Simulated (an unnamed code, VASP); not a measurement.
# Ti35Ni in two plane-wave programs

Wanted: the spread between two codes on one cell, functional and k mesh. The structure shown is the end of the VASP relaxation below.

Method: plane waves, with VASP 6.6.1 beside it; single point at PBEsol, in the unnamed code.

In doubt: too few empty bands were carried, so the values of those runs are not to be relied on.

**1. Set-up**

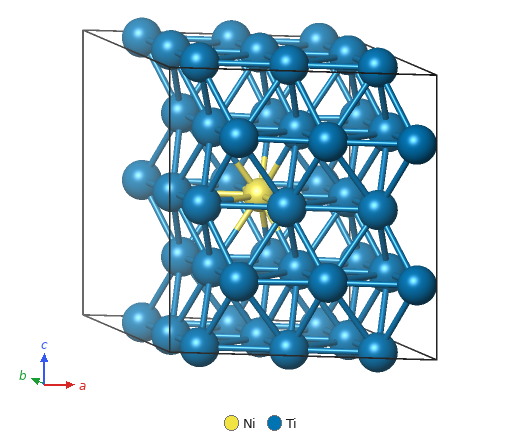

The cell as given, slightly off an axis (nickel yellow, titanium blue). Some periodic images of atoms are drawn too.

The cell holds 36 atoms: 1 Ni and 35 Ti. Cell: a = 8.664 Å, b = 8.664 Å, c = 9.159 Å, α = 90.0°, β = 90.0°, γ = 120.0°. It derives from Ti. Nearest the centre at fractional (0.000, 0.000, 0.000): Ni1 at 0.00 Å, Ti35 at 2.78 Å, Ti36 at 2.78 Å, Ti23 at 2.78 Å, Ti19 at 2.78 Å, Ti24 at 2.78 Å, Ti20 at 2.78 Å, Ti17 at 2.85 Å.

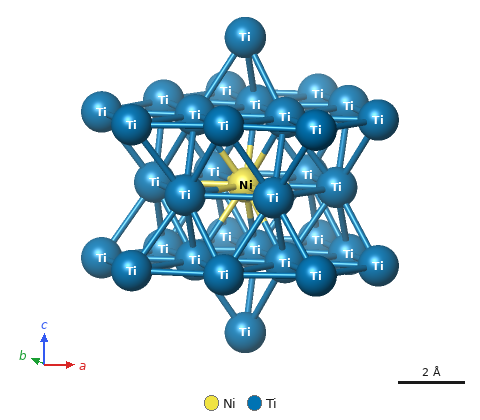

The atoms within 5 Å of the centre.

**2. VASP: relaxation, PBEsol**

This run makes the geometry at which the two programs are then compared.

Lines of VASP's logs that name or quote its potential files are left out.

Input file INCAR:

```
SYSTEM = Ti35Ni
PREC = Normal
ENCUT = 300
EDIFF = 1E-05
NELM = 120
ISMEAR = 1
SIGMA = 0.2
LREAL = Auto
ALGO = Fast
GGA = PS
NBANDS = 104
ISPIN = 2
MAGMOM = 0.6 0 0 0 0 0 0 0 0 0 0 0 0 0 0 0 0 0 0 0 0 0 0.6 0 0 0 0 0 0 0 0 0 0 0 0.6 0.6
LASPH = .TRUE.
LMAXMIX = 4
LORBIT = 11
LWAVE = .FALSE.
LCHARG = .TRUE.
KPAR = 4
NCORE = 2
IBRION = 2
NSW = 50
ISIF = 2
EDIFFG = -0.03
POTIM = 0.4
MAXMIX = 40
ISYM = 2
```

Input file POSCAR:

```
Ti35Ni
1.0
    8.6637890979      0.0000000000      0.0000000000
   -4.3318945491      7.5030614520      0.0000000000
    0.0000000000      0.0000000000      9.1594245262
Ni Ti
1 35
Direct
    0.0000000000      0.0000000000      0.0000000000
    0.0000000000      0.0000000000      0.5000000000
    0.0000000000      0.3333333300      0.0000000000
    0.0000000000      0.3333333300      0.5000000000
    0.0000000000      0.6666666700      0.0000000000
    0.0000000000      0.6666666700      0.5000000000
    0.3333333300      0.0000000000      0.0000000000
    0.3333333300      0.0000000000      0.5000000000
    0.3333333300      0.3333333300      0.0000000000
    0.3333333300      0.3333333300      0.5000000000
    0.3333333300      0.6666666700      0.0000000000
    0.3333333300      0.6666666700      0.5000000000
    0.6666666700      0.0000000000      0.0000000000
    0.6666666700      0.0000000000      0.5000000000
    0.6666666700      0.3333333300      0.0000000000
    0.6666666700      0.3333333300      0.5000000000
    0.6666666700      0.6666666700      0.0000000000
    0.6666666700      0.6666666700      0.5000000000
    0.1111111100      0.2222222200      0.2500000000
    0.1111111100      0.2222222200      0.7500000000
    0.1111111100      0.5555555600      0.2500000000
    0.1111111100      0.5555555600      0.7500000000
    0.1111111100      0.8888888900      0.2500000000
    0.1111111100      0.8888888900      0.7500000000
    0.4444444400      0.2222222200      0.2500000000
    0.4444444400      0.2222222200      0.7500000000
    0.4444444400      0.5555555600      0.2500000000
    0.4444444400      0.5555555600      0.7500000000
    0.4444444400      0.8888888900      0.2500000000
    0.4444444400      0.8888888900      0.7500000000
    0.7777777800      0.2222222200      0.2500000000
    0.7777777800      0.2222222200      0.7500000000
    0.7777777800      0.5555555600      0.2500000000
    0.7777777800      0.5555555600      0.7500000000
    0.7777777800      0.8888888900      0.2500000000
    0.7777777800      0.8888888900      0.7500000000
```

Input file KPOINTS:

```
Automatic mesh
0
Gamma
5 5 4
0 0 0
```

The projector-augmented-wave data sets are Ni and Ti (PBE family, release 64).

Launch:

```sh
mpirun -np 8 vasp_std
```

Numbers of over 12 decimals in the logs are rounded to 6 here.

Output:

```text
[banner, memory and clock lines left out]
running    8 mpi-ranks, on    1 nodes
[...]
|                                                                             |
|               ----> ADVICE to this user running VASP <----                  |
|                                                                             |
|     You enforced a specific xc type in the INCAR file but a different       |
|     [... a line on the potential file left out ...]
|     I HOPE YOU KNOW WHAT YOU ARE DOING!                                     |
|                                                                             |

 LDA part: xc-table for (Slater+PW92), standard interpolation
 POSCAR, INCAR and KPOINTS ok, starting setup
[...]
entering main loop
       N       E                     dE             d eps       ncg     rms          rms(c)
DAV:   1     0.456103740638E+03    0.45610E+03   -0.33274E+04 21216   0.816E+02
DAV:   2    -0.237779194655E+03   -0.69388E+03   -0.66553E+03 21216   0.225E+02
DAV:   3    -0.330386123887E+03   -0.92607E+02   -0.85955E+02 32256   0.737E+01
DAV:   4    -0.336894308246E+03   -0.65082E+01   -0.62769E+01 31656   0.214E+01
[...]
RMM:  30    -0.295958282055E+03   -0.25297E-05   -0.26592E-04 26686   0.302E-02    0.657E-02
RMM:  31    -0.295958262722E+03    0.19333E-04   -0.50066E-05 19754   0.175E-02    0.392E-02
RMM:  32    -0.295958264689E+03   -0.19663E-05   -0.90314E-06 13726   0.971E-03
   1 F= -.29595826E+03 E0= -.29598483E+03  d E =-.295958E+03  mag=     0.0031
[... from here on, the cycles between the ionic steps are left out ...]
   2 F= -.29603033E+03 E0= -.29605699E+03  d E =-.720651E-01  mag=    -0.0017
   3 F= -.29611188E+03 E0= -.29613586E+03  d E =-.153619E+00  mag=    -0.0007
   4 F= -.29611280E+03 E0= -.29613719E+03  d E =-.154538E+00  mag=     0.0005
   5 F= -.29612041E+03 E0= -.29614461E+03  d E =-.760604E-02  mag=    -0.0006
   6 F= -.29612381E+03 E0= -.29614775E+03  d E =-.110115E-01  mag=    -0.0013
   7 F= -.29612485E+03 E0= -.29614873E+03  d E =-.103994E-02  mag=    -0.0016
 trial-energy change:   -0.001040  1 .order   -0.001025   -0.001499   -0.000551
 step:   3.0204(harm=  3.0204)  dis= 0.00481  next Energy=  -296.125000 (dE=-0.119E-02)
 reached required accuracy - stopping structural energy minimisation
```

From OUTCAR (step 2):

```text
  Total       -5.6922112     -5.6920520     -7.6924786      0.0004196     -0.0000383      0.0000517
  in kB      -15.3171168    -15.3166885    -20.6996173      0.0011290     -0.0001032      0.0001391
  external PRESSURE =     -17.1111409 kB  Pullay stress =       0.0000000 kB

 POSITION                                       TOTAL-FORCE (eV/Angst)
 -----------------------------------------------------------------------------------
      4.33189      7.50305      0.00001        -0.000018      0.000149     -0.000001
      4.33190      7.50305      4.57971        -0.000207      0.000091     -0.000008
      7.19491      2.44298      9.15942        -0.010741      0.001234      0.000043
     -1.42498      2.50186      4.57972         0.002387      0.010526     -0.000050
      5.71313      5.00949      9.15942        -0.003545     -0.010080      0.000116
     -2.87771      5.01805      4.57971         0.010649     -0.003111     -0.000100
      2.85012      0.05058      9.15942         0.006884      0.008841      0.000094
     -1.45274      7.48619      4.57971         0.008334     -0.007315     -0.000089
      1.46887      2.44299      9.15942         0.010649      0.001423      0.000062
      1.42497      2.50187      4.57971        -0.002312      0.010816     -0.000066
      0.00001      5.00204      9.15942         0.000036     -0.000039      0.000191
      0.00000      5.00203      4.57972         0.000325      0.000134     -0.000167
      5.81368      0.05058      9.15942        -0.006749      0.008926      0.000106
      1.45274      7.48620      4.57972        -0.008139     -0.007530     -0.000103
[...]
-----------------------------------------------------------------------------------
    total drift:                               -0.000099     -0.000096     -0.000003

  FREE ENERGIE OF THE ION-ELECTRON SYSTEM (eV)
  ---------------------------------------------------
  free  energy   TOTEN  =      -296.1248545196 eV

  energy  without entropy=     -296.1964807092  energy(sigma->0) =     -296.14872992

 reached required accuracy - stopping structural energy minimisation

 magnetization (x)
# of ion       s       p       d       tot
------------------------------------------
    1        0.000  -0.000   0.000   0.000
    2        0.000   0.000   0.000   0.000
    3       -0.000  -0.000  -0.000  -0.000
    4        0.000   0.000   0.000   0.000
    5       -0.000  -0.000  -0.000  -0.000
    6       -0.000  -0.000  -0.000  -0.000
    7       -0.000  -0.000  -0.000  -0.000
    8       -0.000  -0.000  -0.000  -0.000
    9       -0.000  -0.000  -0.000  -0.000
   10       -0.000  -0.000  -0.000  -0.000
   11        0.000   0.000   0.000   0.000
   12        0.000   0.000   0.000   0.000
   13       -0.000  -0.000  -0.000  -0.000
[...]
--------------------------------------------------
tot         -0.000  -0.000  -0.001  -0.001

[... 1 further part left out ...]
```

(Part 1 of 2 ends here.)

[Lines on the potential files, build, host, timing and source positions are cut from VASP's logs without a mark.]

[Logs are printed without paths, hosts, clocks, repeated set-up lines and the standing remarks that a program may print on its own settings, such as how far it seeks lower states.]

[Hosts, paths, dates, database ids (printed as entryN), source tags and the programs' standing remarks are cut or masked in the printed files.]
